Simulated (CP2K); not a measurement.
# PBE/TZV2P-MOLOPT-PBE-GTH (core potential) run of CH2BN (SMILES BC#N)

What is the vertical ionisation energy of CH2BN at PBE/TZV2P-MOLOPT-PBE-GTH (core potential)? 

Program for the calculation: CP2K 2026.2.

1 further run of the same task is left out (set aside as unsound or not needed).

**1. Starting point**

CH2BN: 5 atoms, total charge 0, spin state singlet. SMILES: `BC#N`. The shape is that of a PBE0-D4/def2-TZVP optimisation.

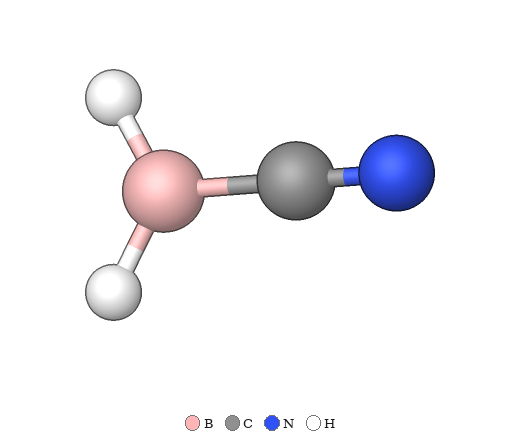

The structure, seen from a chosen angle (boron pink, carbon grey, nitrogen blue, hydrogen white).

**2. A single-point energy at PBE/TZV2P-MOLOPT-PBE-GTH (core potential)**

The input, molecule.xyz:

```xyz
5

B     -0.219200     0.441300    -0.341900
C      0.352700    -0.696700     0.490700
N      0.786500    -1.559600     1.122200
H     -0.744300     0.187400    -1.377600
H     -0.125900     1.554000     0.065300
```

The input, mol.inp:

```
&GLOBAL
    PROJECT_NAME mol
    RUN_TYPE ENERGY
    PRINT_LEVEL MEDIUM
&END
&FORCE_EVAL
    METHOD Quickstep
    &DFT
        BASIS_SET_FILE_NAME BASIS_MOLOPT_UZH
        POTENTIAL_FILE_NAME POTENTIAL_UZH
        ! Quickstep
        &QS
            METHOD GPW
            EPS_DEFAULT 1.0E-10
        &END
        ! plane-wave cutoff in Ry
        &MGRID
            CUTOFF 400
            REL_CUTOFF 50
            NGRIDS 4
        &END
        &POISSON
            PERIODIC NONE
            POISSON_SOLVER MULTIPOLE
        &END
        ! SCF settings
        &SCF
            SCF_GUESS ATOMIC
            EPS_SCF 1.0E-06
            MAX_SCF 150
            ADDED_MOS 10
            &DIAGONALIZATION
                ALGORITHM STANDARD
            &END
            &MIXING
                METHOD BROYDEN_MIXING
                ALPHA 0.2
                NBUFFER 4
            &END
        &END
        &XC
            &XC_FUNCTIONAL PBE
            &END
        &END
        &PRINT
            &MOMENTS
                PERIODIC F
                REFERENCE COM
                MAX_MOMENT 1
            &END
            &MO ON
                ENERGIES T
                OCCUPATION_NUMBERS T
                NDIGITS 6
                &EACH
                    QS_SCF 0
                &END
                ADD_LAST NUMERIC
            &END
            &HIRSHFELD OFF
            &END
        &END
    &END
    &SUBSYS
        &CELL
            ABC 8.5 10.1 9.5
            PERIODIC NONE
        &END
        &TOPOLOGY
            COORD_FILE_NAME molecule.xyz
            COORD_FILE_FORMAT XYZ
            &CENTER_COORDINATES
            &END
        &END
        &KIND B
            BASIS_SET TZV2P-MOLOPT-PBE-GTH-q3
            POTENTIAL GTH-PBE-q3
        &END
        &KIND C
            BASIS_SET TZV2P-MOLOPT-PBE-GTH-q4
            POTENTIAL GTH-PBE-q4
        &END
        &KIND N
            BASIS_SET TZV2P-MOLOPT-PBE-GTH-q5
            POTENTIAL GTH-PBE-q5
        &END
        &KIND H
            BASIS_SET TZV2P-MOLOPT-PBE-GTH-q1
            POTENTIAL GTH-PBE-q1
        &END
    &END
&END
```

On the command line:

```
OMP_NUM_THREADS=1 cp2k.psmp -i mol.inp -o mol.out
```

The log of the run:

```text
CP2K| version string:                                       CP2K version 2026.2
[...]
 GLOBAL| Method name                                                        CP2K
[...]
 GLOBAL| Run type                                                         ENERGY
[...]
 DFT| Spin restricted Kohn-Sham (RKS) calculation                            RKS
 DFT| Multiplicity                                                             1
[...]
 DFT| Charge                                                                   0
[...]
 FUNCTIONAL| PBE:
 QS| Method:                                                                 GPW
[...]
 QS| Density cutoff [a.u.]:                                                200.0
[...]
 QS| Relative density cutoff [a.u.]:                                        25.0
[...]
                             - Atoms:                                          5
[...]
                             - Spherical basis functions:                    115
[...]
 Number of electrons:                                                         14
[...]
     1 NoMix/Diag. 0.20E+00    0.9     1.07630772       -19.0979375967 -1.91E+01
[...]
    27 Broy./Diag. 0.20E+00    1.1     0.00000072       -19.5852087981  1.70E-06
  *** SCF run converged in    27 steps ***
[...]
  Overlap energy of the core charge distribution:               0.00001132725553
  Self energy of the core charge distribution:                -47.04623715672890
  Core Hamiltonian energy:                                     14.21422887549871
  Hartree energy:                                              19.14589148336974
  Exchange-correlation energy:                                 -5.89910332745881
  Total energy:                                               -19.58520879806372
[...]
                     Mulliken Population Analysis
 #  Atom  Element  Kind  Atomic population                           Net charge
       1     B        1          2.750494                              0.249506
       2     C        2          3.654966                              0.345034
       3     N        3          5.569070                             -0.569070
       4     H        4          1.012702                             -0.012702
       5     H        4          1.012767                             -0.012767
 # Total charge                             14.000000                  0.000000
[...]
  Dipole moment [Debye]
    X= -0.9932609E+00 Y=  0.1957653E+01 Z= -0.1436637E+01  Total=      2.6235279
 ENERGY| Total FORCE_EVAL ( QS ) energy [hartree]            -19.585208798063718
[...]
```

It took 30 s on 1 thread of Arm Neoverse V1, shared host; peak memory 0.99 GiB.

**3. The doublet cation, same level**

The input, calc.inp:

```
&GLOBAL
   PROJECT calc
   RUN_TYPE ENERGY
   PRINT_LEVEL MEDIUM
&END GLOBAL
&FORCE_EVAL
   METHOD Quickstep
   &DFT
      BASIS_SET_FILE_NAME BASIS_MOLOPT_UZH
      POTENTIAL_FILE_NAME POTENTIAL_UZH
      CHARGE 1
      MULTIPLICITY 2
      UNRESTRICTED_KOHN_SHAM T
      &QS
         METHOD GPW
         EPS_DEFAULT 1.0E-10
      &END QS
      &MGRID
         CUTOFF 400
         REL_CUTOFF 50
         NGRIDS 4
      &END MGRID
      &POISSON
         PERIODIC NONE
         POISSON_SOLVER MULTIPOLE
      &END POISSON
      &SCF
         SCF_GUESS ATOMIC
         EPS_SCF 1.0E-05
         MAX_SCF 40
         &OT ON
            MINIMIZER DIIS
            PRECONDITIONER FULL_ALL
         &END OT
         &OUTER_SCF
            EPS_SCF 1.0E-05
            MAX_SCF 2
         &END OUTER_SCF
      &END SCF
      &XC
         &XC_FUNCTIONAL PBE
         &END XC_FUNCTIONAL
      &END XC
      &PRINT
         &MOMENTS
            PERIODIC F
            REFERENCE COM
            MAX_MOMENT 1
         &END MOMENTS
         &MO_CUBES
            NLUMO 2
            NHOMO -1
            WRITE_CUBE F
         &END MO_CUBES
         &HIRSHFELD OFF
         &END HIRSHFELD
      &END PRINT
   &END DFT
   &SUBSYS
      &CELL
         ABC [angstrom] 8.5 10.1 9.5
         PERIODIC NONE
      &END CELL
      &COORD
         UNIT bohr
         B     -0.4142280     0.8339361    -0.6460974
         C      0.6665064    -1.3165722     0.9272886
         N      1.4862696    -2.9472169     2.1206507
         H     -1.4065232     0.3541347    -2.6032867
         H     -0.2379165     2.9366344     0.1233991
      &END COORD
      &TOPOLOGY
         &CENTER_COORDINATES
         &END CENTER_COORDINATES
      &END TOPOLOGY
      &KIND B
         BASIS_SET TZV2P-MOLOPT-PBE-GTH-q3
         POTENTIAL GTH-PBE-q3
      &END KIND
      &KIND C
         BASIS_SET TZV2P-MOLOPT-PBE-GTH-q4
         POTENTIAL GTH-PBE-q4
      &END KIND
      &KIND N
         BASIS_SET TZV2P-MOLOPT-PBE-GTH-q5
         POTENTIAL GTH-PBE-q5
      &END KIND
      &KIND H
         BASIS_SET TZV2P-MOLOPT-PBE-GTH-q1
         POTENTIAL GTH-PBE-q1
      &END KIND
   &END SUBSYS
&END FORCE_EVAL
```

On the command line:

```
OMP_NUM_THREADS=1 cp2k.psmp -i calc.inp -o calc.out
```

The log of the run, cut to the lines that bear on the results:

```text
CP2K| version string:                                       CP2K version 2026.2
[...]
 GLOBAL| Method name                                                        CP2K
[...]
 GLOBAL| Run type                                                         ENERGY
[...]
 DFT| Spin unrestricted (spin-polarized) Kohn-Sham calculation               UKS
 DFT| Multiplicity                                                             2
[...]
 DFT| Charge                                                                   1
[...]
 FUNCTIONAL| PBE:
 QS| Method:                                                                 GPW
[...]
 QS| Density cutoff [a.u.]:                                                200.0
[...]
 QS| Relative density cutoff [a.u.]:                                        25.0
[...]
                             - Atoms:                                          5
[...]
                             - Spherical basis functions:                    115
[...]
 Number of electrons:                                                          7
[...]
     1 OT DIIS     0.15E+00    1.5     0.12006383       -17.0100714025 -1.70E+01
[...]
     6 OT DIIS     0.15E+00    1.7     0.00000592       -19.1428376025 -1.15E-07
  *** SCF run converged in     6 steps ***
[...]
  Overlap energy of the core charge distribution:               0.00001132725224
  Self energy of the core charge distribution:                -47.04623715672890
  Core Hamiltonian energy:                                     13.86164934023837
  Hartree energy:                                              19.60223723515748
  Exchange-correlation energy:                                 -5.56049834842972
  Total energy:                                               -19.14283760251054
[...]
                     Mulliken Population Analysis
 #  Atom  Element  Kind  Atomic population (alpha,beta) Net charge  Spin moment
       1     B        1         1.314242     1.154622     0.531137     0.159620
       2     C        2         1.787223     1.717433     0.495344     0.069789
       3     N        3         2.896555     2.396915    -0.293470     0.499640
       4     H        4         0.500945     0.365244     0.133812     0.135701
[...]
  Dipole moment [Debye]
    X= -0.1715493E+01 Y=  0.3387946E+01 Z= -0.2493199E+01  Total=      4.5428112
[...]
 HOMO - LUMO gap [eV] :    0.917106
 ENERGY| Total FORCE_EVAL ( QS ) energy [hartree]            -19.142837602510536
[...]
```

Wall time 79 s (1 thread of Arm Neoverse V1, shared host); peak memory 0.87 GiB.

**4. Summary of results**

Level: PBE/TZV2P-MOLOPT-PBE-GTH (core potential).

| quantity | value |
| --- | --- |
| singlet CH2BN: total energy | -19.58521 Eh |
| singlet CH2BN: dipole moment | 2.62 D |
| singlet CH2BN: HOMO energy | -8.38 eV |
| singlet CH2BN: LUMO energy | -4.24 eV |
| singlet CH2BN: HOMO–LUMO gap | 4.14 eV |
| doublet cation: total energy | -19.14284 Eh |
| doublet cation: HOMO energy (highest over α and β) | -16.61 eV |
| doublet cation: LUMO energy (lowest over α and β) | -15.69 eV |
| doublet cation: ⟨S²⟩ | 0.755 |
| vertical ionisation energy (to the doublet cation) | 12.038 eV |

Removing an electron at fixed nuclei costs 12.04 eV (1161 kJ/mol). −ε(HOMO) before ionisation, 8.38 eV, is 3.65 eV below this ionisation energy.
